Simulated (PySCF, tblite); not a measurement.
# C₆H₁₄SeSi: geometry, infrared bands and NMR shifts

Wanted: the infrared bands and NMR shifts of C₆H₁₄SeSi (`CC[Si@H]1CC(C)(C)[Se]1`), by calculation.

Computed with tblite 0.8.0 and PySCF 2.14.0, with density-fitted response routines of our own, on a single molecule in the gas phase. Atoms are numbered from 0 throughout.

## Step 1: The molecule as given

22 atoms, charge 0, multiplicity 1; geometry from: force field or distance geometry start.

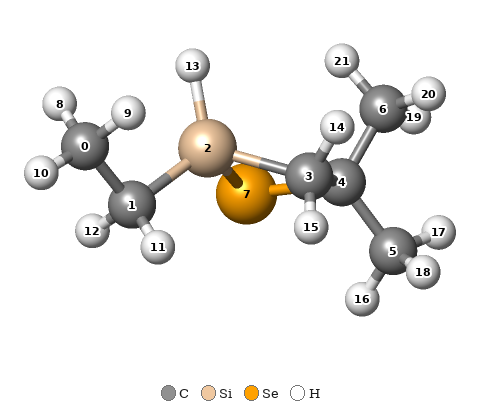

As it starts; carbon grey, silicon light orange, selenium orange, hydrogen white, atoms numbered; sticks join atoms by distance.

## Step 2: Geometry optimisation with GFN2-xTB

Job settings and geometry (Å):

```
{"job": {"kind": "relax", "xc": "GFN2-xTB", "basis": "xTB"}, "charge": 0, "multiplicity": 1}
C      3.571900     0.387400     0.312500
C      2.477100    -0.106900    -0.633900
Si     0.955700    -0.304700     0.406400
C     -0.509100     0.738600    -0.134500
C     -1.583000    -0.318200    -0.119300
C     -2.539800    -0.309300    -1.291000
C     -2.363200    -0.274600     1.176900
Se    -0.481300    -1.928300    -0.215700
H      3.710100    -0.384400     1.109400
H      3.136000     1.282200     0.829600
H      4.505000     0.622300    -0.194900
H      2.322900     0.641400    -1.433200
H      2.808800    -1.076600    -1.017800
H      1.210900    -0.335200     1.836500
H     -0.716700     1.498900     0.667200
H     -0.313700     1.248500    -1.066300
H     -2.265600    -1.042000    -2.075900
H     -3.541900    -0.631200    -0.914200
H     -2.662500     0.703200    -1.738700
H     -3.233700    -0.954300     1.112400
H     -2.777200     0.744000     1.363100
H     -1.721100    -0.582100     2.020600
```

Run with:

```
OMP_NUM_THREADS=1 python probes_run.py task.json out
```

This one command runs all jobs of the session in turn.

Log:

```text
step      E/eV     max force
  0    -676.96635    2.333
  1    -677.18724    1.150
  2    -677.26900    0.732
  3    -677.31525    0.474
  4    -677.35051    0.336
  5    -677.36896    0.325
  6    -677.38190    0.320
  7    -677.39421    0.243
  8    -677.40756    0.290
  9    -677.42219    0.331
 10    -677.43650    0.259
 11    -677.44781    0.226
 12    -677.45697    0.219
 13    -677.46613    0.235
 14    -677.47371    0.209
 15    -677.47851    0.174
 16    -677.48179    0.143
 17    -677.48510    0.134
 18    -677.48902    0.178
 19    -677.49294    0.141
 20    -677.49647    0.125
 21    -677.50040    0.170
 22    -677.50594    0.222
 23    -677.51282    0.271
 24    -677.51940    0.212
 25    -677.52484    0.166
 26    -677.52961    0.153
 27    -677.53466    0.219
 28    -677.53991    0.240
 29    -677.54422    0.152
 30    -677.54734    0.129
 31    -677.55004    0.150
 32    -677.55235    0.209
 33    -677.55487    0.161
 34    -677.55729    0.092
 35    -677.55883    0.120
 36    -677.56145    0.128
 37    -677.56389    0.157
 38    -677.56685    0.131
 39    -677.57000    0.141
 40    -677.57363    0.161
 41    -677.57704    0.128
 42    -677.57968    0.140
 43    -677.58095    0.147
 44    -677.58284    0.104
 45    -677.58406    0.069
 46    -677.58553    0.076
 47    -677.58620    0.078
 48    -677.58690    0.062
 49    -677.58736    0.040
 50    -677.58774    0.040
 51    -677.58807    0.056
 52    -677.58845    0.054
 53    -677.58882    0.051
 54    -677.58915    0.039
 55    -677.58942    0.039
 56    -677.58970    0.039
 57    -677.59003    0.050
 58    -677.59044    0.050
 59    -677.59090    0.056
 60    -677.59135    0.043
 61    -677.59172    0.037
 62    -677.59205    0.041
 63    -677.59235    0.043
 64    -677.59263    0.041
 65    -677.59284    0.031
 66    -677.59299    0.028
 67    -677.59312    0.026
 68    -677.59324    0.028
 69    -677.59337    0.026
 70    -677.59349    0.029
 71    -677.59361    0.031
 72    -677.59372    0.024
 73    -677.59382    0.022
 74    -677.59390    0.020
 75    -677.59398    0.018
 76    -677.59405    0.020
 77    -677.59413    0.022
 78    -677.59421    0.024
 79    -677.59429    0.027
 80    -677.59440    0.039
 81    -677.59455    0.040
 82    -677.59470    0.027
 83    -677.59483    0.022
 84    -677.59494    0.023
 85    -677.59506    0.032
 86    -677.59521    0.032
 87    -677.59537    0.025
 88    -677.59552    0.027
 89    -677.59565    0.030
 90    -677.59578    0.029
 91    -677.59593    0.023
 92    -677.59608    0.024
 93    -677.59622    0.033
 94    -677.59636    0.034
 95    -677.59651    0.029
 96    -677.59666    0.027
 97    -677.59679    0.026
 98    -677.59689    0.029
 99    -677.59698    0.024
100    -677.59709    0.030
101    -677.59723    0.034
102    -677.59746    0.033
103    -677.59771    0.038
104    -677.59801    0.041
105    -677.59838    0.041
106    -677.59883    0.038
107    -677.59938    0.047
108    -677.60005    0.056
109    -677.60075    0.066
110    -677.60069    0.137
111    -677.60175    0.072
112    -677.60230    0.052
113    -677.60291    0.041
114    -677.60393    0.045
115    -677.60447    0.044
116    -677.60510    0.042
117    -677.60552    0.040
118    -677.60581    0.042
119    -677.60605    0.038
120    -677.60634    0.038
121    -677.60681    0.031
122    -677.60715    0.034
123    -677.60747    0.034
124    -677.60774    0.039
125    -677.60805    0.041
126    -677.60838    0.037
127    -677.60866    0.044
128    -677.60847    0.090
129    -677.60896    0.025
130    -677.60906    0.023
131    -677.60937    0.033
132    -677.60948    0.033
133    -677.60968    0.026
134    -677.60984    0.027
135    -677.61004    0.023
136    -677.61019    0.028
137    -677.61037    0.034
138    -677.61060    0.036
139    -677.61094    0.048
140    -677.61136    0.046
141    -677.61176    0.052
142    -677.61203    0.047
143    -677.61221    0.035
144    -677.61239    0.036
145    -677.61256    0.026
146    -677.61273    0.027
147    -677.61282    0.024
148    -677.61294    0.021
149    -677.61305    0.021
150    -677.61316    0.017
151    -677.61325    0.019
152    -677.61333    0.021
153    -677.61341    0.021
154    -677.61348    0.016
155    -677.61353    0.014
156    -677.61357    0.013
157    -677.61360    0.014
158    -677.61362    0.012
159    -677.61364    0.009
```

Along the way: (not every step is listed)

```csv
step,energy from step 0 (eV),largest force (eV/Å)
0,0.0000,2.3333
1,-0.2209,1.1504
2,-0.3026,0.7319
3,-0.3489,0.4739
4,-0.3842,0.3357
5,-0.4026,0.3254
6,-0.4155,0.3199
7,-0.4279,0.2434
8,-0.4412,0.2903
22,-0.5396,0.2222
36,-0.5951,0.1283
50,-0.6214,0.0400
64,-0.6263,0.0412
78,-0.6279,0.0237
92,-0.6297,0.0241
106,-0.6325,0.0380
120,-0.6400,0.0378
134,-0.6435,0.0274
148,-0.6466,0.0207
154,-0.6471,0.0165
155,-0.6472,0.0136
156,-0.6472,0.0135
157,-0.6472,0.0141
158,-0.6473,0.0118
159,-0.6473,0.0093
```

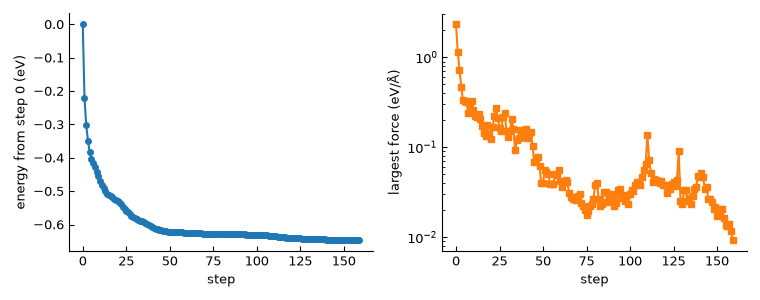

Energy and largest force along the relaxation.

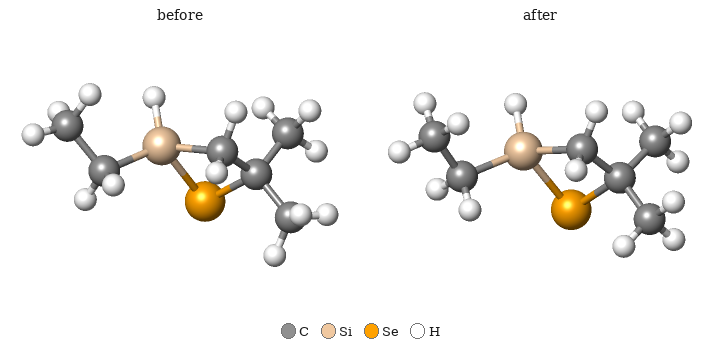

The geometry before (left) and after (right).

Close pairs (by a distance rule), those that changed most:

```csv
bond,before (Å),after (Å),change (Å)
C4–Se7,1.953,2.052,+0.099
C1–Si2,1.854,1.899,+0.046
Si2–Se7,2.256,2.299,+0.043
C3–H14,1.124,1.089,-0.036
C0–H9,1.122,1.087,-0.034
C3–C4,1.507,1.539,+0.032
C0–H8,1.118,1.087,-0.031
C5–H17,1.118,1.089,-0.029
```

The next job starts from the end point, and lists it.

## Step 3: Harmonic vibrations with GFN2-xTB

Job settings and geometry (Å):

```
{"job": {"kind": "ir", "xc": "GFN2-xTB", "basis": "xTB"}, "charge": 0, "multiplicity": 1}
C      3.468482     0.639633     0.043682
C      2.539917    -0.459787    -0.451069
Si     0.930972    -0.547861     0.554335
C     -0.446958     0.694423     0.123852
C     -1.616393    -0.288838    -0.062762
C     -2.417017    -0.043700    -1.325405
C     -2.512572    -0.333848     1.159868
Se    -0.614947    -2.075300    -0.195268
H      3.736266     0.472403     1.083782
H      2.990091     1.613187    -0.031211
H      4.384397     0.663404    -0.543634
H      2.312697    -0.298717    -1.506317
H      3.051205    -1.420356    -0.385123
H      1.172210    -0.692399     1.996781
H     -0.678607     1.448622     0.873996
H     -0.241392     1.218168    -0.810348
H     -1.772935    -0.076252    -2.201995
H     -3.189093    -0.802958    -1.438640
H     -2.892969     0.935863    -1.277304
H     -3.251504    -1.127143     1.062411
H     -3.036353     0.615767     1.271196
H     -1.925909    -0.515708     2.058322
```

Log:

```text
mode    cm-1     km/mol
  1      35.5      0.10
  2      45.4      0.32
  3      87.9      1.15
  4     149.4      3.76
  5     220.4      0.66
  6     224.4      2.07
  7     236.3      0.18
  8     240.6      1.30
  9     253.7      0.45
 10     275.0      0.62
 11     284.0      2.42
 12     380.6      4.75
 13     397.7     37.32
 14     419.8      4.64
 15     501.6      1.99
 16     544.6    155.35
 17     625.5    161.73
 18     688.2     66.11
 19     726.3     26.71
 20     752.4     65.56
 21     800.1    108.75
 22     851.8     10.78
 23     960.2      0.15
 24     977.2     13.43
 25     981.3      3.54
 26     997.9      3.90
 27    1018.8     13.00
 28    1050.7     11.68
 29    1080.1     24.34
 30    1108.5     67.50
 31    1195.2     18.21
 32    1228.8     38.10
 33    1232.5      2.39
 34    1251.1     11.74
 35    1282.2      5.98
 36    1397.6     12.71
 37    1411.2      6.41
 38    1419.7      0.95
 39    1461.3      2.20
 40    1470.2      1.55
 41    1478.4      2.14
 42    1484.6      0.56
 43    1488.9      4.35
 44    1498.4      1.06
 45    1509.1      1.69
 46    1512.2      4.34
 47    2190.2    290.16
 48    2970.5     21.65
 49    2977.5     26.73
 50    2988.8     12.73
 51    2993.7      3.62
 52    2994.9      8.06
 53    2999.9     94.74
 54    3018.7      8.04
 55    3022.4     48.17
 56    3024.2     31.38
 57    3026.6     10.56
 58    3027.3     20.60
 59    3034.5     42.68
 60    3042.3     26.35
```

Which atoms move in the most intense modes:

```csv
cm⁻¹,km/mol,atoms
545,155.3,H13 86 %
626,161.7,H13 76 %
688,66.1,"C1 28 %, Si2 21 %, C3 19 %, H14 10 %"
752,65.6,"C3 26 %, H15 25 %, H14 14 %"
800,108.8,"Si2 35 %, C3 30 %, H14 13 %"
1108,67.5,"C4 21 %, H20 16 %, H18 14 %"
2190,290.2,H13 97 %
3000,94.7,"H18 50 %, H20 28 %, H14 12 %"
```

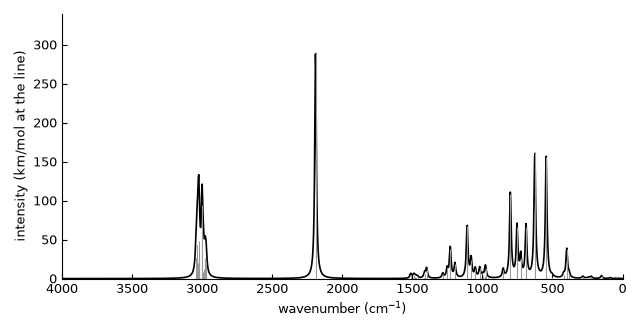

The infrared spectrum from these modes, unscaled. Lines are broadened to a width of 14 cm⁻¹ (Lorentzian).

## Step 4: Shielding tensors: PBE0/pcSseg-1

Settings changed since step 3:

```diff
@@ -1,2 +1,2 @@
-{"job": {"kind": "ir", "xc": "GFN2-xTB", "basis": "xTB"}, "charge": 0, "multiplicity": 1}
+{"job": {"kind": "nmr", "xc": "PBE0", "basis": "pcSseg-1"}, "charge": 0, "multiplicity": 1}
 C      3.468482     0.639633     0.043682
```

Level: GIAO PBE0/pcSseg-1 NMR shielding, non-relativistic, gas phase.

Log:

```text
coarse grid: 79432 points
cycle   1  E = -2927.0783810635  dE = -3.513e-01  |g| = 7.977e-01  |ddm| = 4.281e+00
cycle   2  E = -2927.0777601916  dE =  6.209e-04  |g| = 6.022e-01  |ddm| = 9.458e-01
cycle   3  E = -2927.1478394519  dE = -7.008e-02  |g| = 1.358e-01  |ddm| = 5.656e-01
cycle   4  E = -2927.1522517220  dE = -4.412e-03  |g| = 4.004e-02  |ddm| = 1.701e-01
cycle   5  E = -2927.1526538372  dE = -4.021e-04  |g| = 1.764e-02  |ddm| = 6.268e-02
cycle   6  E = -2927.1527200643  dE = -6.623e-05  |g| = 1.684e-03  |ddm| = 1.699e-02
cycle   7  E = -2927.1527206059  dE = -5.416e-07  |g| = 9.375e-04  |ddm| = 2.847e-03
final grid: 167456 points
cycle   8  E = -2927.1526782959  dE =  3.979e-08  |g| = 1.286e-03  |ddm| = 3.650e-03
cycle   9  E = -2927.1526777685  dE =  5.274e-07  |g| = 1.887e-03  |ddm| = 3.312e-03
cycle  10  E = -2927.1526787130  dE = -9.445e-07  |g| = 2.163e-04  |ddm| = 2.043e-03
cycle  11  E = -2927.1526787230  dE = -1.002e-08  |g| = 1.810e-05  |ddm| = 2.111e-04
cycle  12  E = -2927.1526787231  dE = -8.731e-11  |g| = 7.488e-06  |ddm| = 3.512e-05
converged SCF energy = -2927.1526787231

GIAO shielding tensors (ppm)
atom      isotropic    diamagn.    paramagn.     s11        s22        s33       span
  0 C      177.704     245.448     -67.744    170.395    174.114    188.603     18.208
  1 C      169.882     254.056     -84.174    159.105    167.584    182.957     23.852
  2 Si     369.304     880.505    -511.201    299.216    343.457    465.239    166.023
  3 C      151.872     253.310    -101.438    124.458    141.065    190.093     65.635
  4 C      127.940     248.078    -120.139    106.753    116.695    160.371     53.618
  5 C      144.910     246.163    -101.254    126.279    128.167    180.282     54.003
  6 C      145.653     246.930    -101.277    121.841    137.764    177.354     55.512
  7 Se    1606.396    3005.025   -1398.629    952.791   1390.564   2475.833   1523.042
  8 H       30.775      28.108       2.668     25.911     29.075     37.340     11.428
  9 H       30.811      30.031       0.780     25.806     30.381     36.245     10.439
 10 H       30.274      26.093       4.181     24.949     27.455     38.417     13.468
 11 H       30.558      33.128      -2.570     25.771     30.428     35.476      9.705
 12 H       30.502      30.401       0.101     25.605     30.020     35.883     10.278
 13 H       26.157      30.017      -3.860     21.684     25.917     30.871      9.187
 14 H       29.955      33.636      -3.681     25.618     28.241     36.006     10.388
 15 H       29.618      34.306      -4.688     25.754     29.169     33.931      8.177
 16 H       29.553      30.786      -1.232     25.455     28.895     34.310      8.855
 17 H       30.082      30.780      -0.698     26.557     27.444     36.244      9.687
 18 H       30.354      30.231       0.122     26.428     27.515     37.117     10.689
 19 H       29.893      30.922      -1.028     26.184     27.830     35.666      9.482
 20 H       30.374      30.374      -0.000     26.398     27.400     37.324     10.925
 21 H       29.285      30.539      -1.255     25.439     28.564     33.851      8.412
```

Run time: 1.8 min. Hardware: 1 thread of Arm Neoverse N1, shared host; peak memory 1 GiB.

The references, computed at this level on geometries of the same kind, shield at (ppm): ¹H TMS 31.72, ¹³C TMS 186.9, ²⁹Si TMS 349.2, ⁷⁷Se Me2Se 1758. Their shielding less the atom's gives the shift. The references are single molecules in the gas phase. Atoms listed in one row are averaged.

```csv
atoms,environment,σ (ppm),δ (ppm)
C4,fully substituted sp3 carbon bonded to Se,127.9,59.0
C5,methyl carbon,144.9,42.0
C6,methyl carbon,145.7,41.3
C3,sp3 CH2 bonded to Si,151.9,35.1
C1,sp3 CH2 bonded to Si,169.9,17.0
C0,methyl carbon,177.7,9.2
H13,"hydrogen on a silicon bonded to 2 C, Se, in a 4-membered ring",26.16,5.56
H15,hydrogen on an sp3 CH2 bonded to Si,29.62,2.10
"H19, H20, H21",hydrogen on a methyl carbon,29.85,1.87
H14,hydrogen on an sp3 CH2 bonded to Si,29.95,1.76
"H16, H17, H18",hydrogen on a methyl carbon,30.00,1.72
H12,hydrogen on an sp3 CH2 bonded to Si,30.50,1.21
H11,hydrogen on an sp3 CH2 bonded to Si,30.56,1.16
"H8, H9, H10",hydrogen on a methyl carbon,30.62,1.10
Si2,"silicon bonded to 2 C, Se, H, in a 4-membered ring",369.3,-20.1
Se7,"selenium bonded to C, Si, in a 4-membered ring",1606,152
```

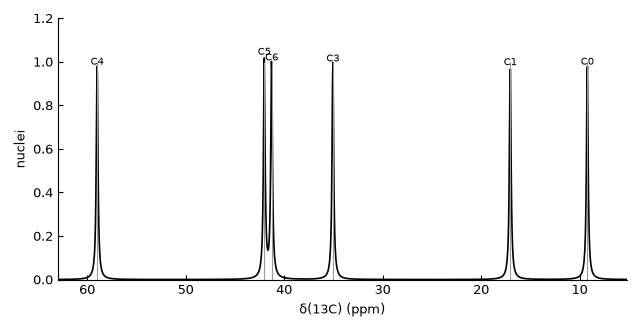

¹³C lines at the computed shifts, without couplings. Lines are broadened to a width of 0.20 ppm (Lorentzian).

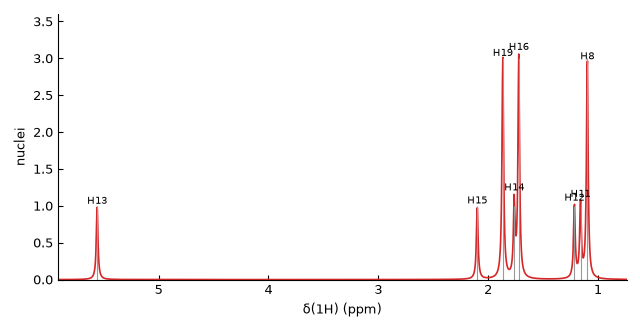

¹H lines at the computed shifts, without couplings. Lines are broadened to a width of 0.02 ppm (Lorentzian).

Charges from the same density, by scheme (e):

```csv
atoms,Mulliken,IAO,Hirshfeld,ESP fit
C0,-0.30,-0.41,-0.12,-0.13
C1,-0.57,-0.53,-0.16,0.01
Si2,0.85,0.80,0.33,0.40
C3,-0.39,-0.54,-0.17,-0.61
C4,-0.62,0.01,0.03,0.51
C5,-0.11,-0.41,-0.13,-0.59
C6,-0.10,-0.41,-0.13,-0.70
Se7,-0.34,-0.22,-0.10,-0.33
```

Mulliken charges:

C0 -0.30; C1 -0.57; Si2 0.85; C3 -0.39; C4 -0.62; C5 -0.11; C6 -0.10; Se7 -0.34; H8 0.12; H9 0.12; H10 0.12; H11 0.15; H12 0.15; H13 -0.06; H14 0.14; H15 0.14; H16 0.12; H17 0.12; H18 0.11; H19 0.12; H20 0.11; H21 0.12

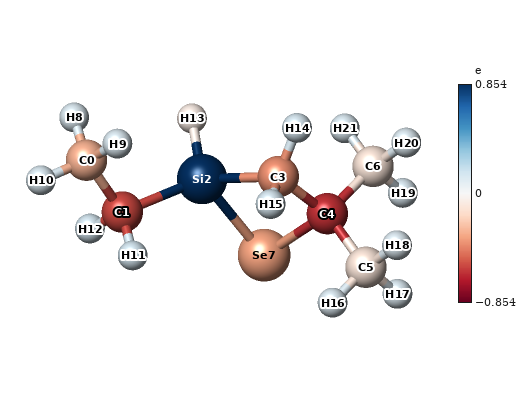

Mulliken charges, as colours on the atoms.

Mayer bond orders: C0–C1 1.04, C1–Si2 0.93, Si2–C3 0.91, C3–C4 0.93, C4–C5 1.01, C4–C6 0.98, C4–Se7 1.01, Se7–Si2 0.93.

Ring of atoms Si2, C3, C4, Se7: NICS(0) -3.4, NICS(1) -0.5, NICS(1)zz 8.1 ppm (means of both faces).

## Step 5: Results

| quantity | value |
| --- | --- |
| strongest single infrared mode (GFN2-xTB) | 2190 cm⁻¹, 290 km/mol |
| zero-point energy (GFN2-xTB) | 115.2 kcal/mol |
| ¹³C shifts against TMS (PBE0/pcSseg-1) | 59.0, 42.0, 41.3, 35.1, 17.0, 9.2 ppm |
| ¹H shifts against TMS (PBE0/pcSseg-1, means over atoms taken as alike) | 5.56, 2.10, 1.87, 1.76, 1.72, 1.21, 1.16, 1.10 ppm |
| ²⁹Si shifts against TMS (PBE0/pcSseg-1) | -20.1 ppm |
| ⁷⁷Se shifts against Me2Se (PBE0/pcSseg-1) | 152 ppm |

In words: Over 159 steps the energy fell by 0.647 eV; of the close pairs, C4–Se7 changed most, 1.953 to 2.052 Å. No mode is imaginary among the 60: a minimum at this level. The strongest single mode, at 2190 cm⁻¹, moves mainly H13. Unscaled tight-binding wavenumbers are off by several per cent, some by more. Its intensities can rank the bands wrongly. At PBE0/pcSseg-1: The widest tensor belongs to Se7: span 1523 ppm, with a paramagnetic part of -1399 ppm. Spin-orbit coupling is left out, which matters for shieldings and couplings at and beside the heavy atoms.
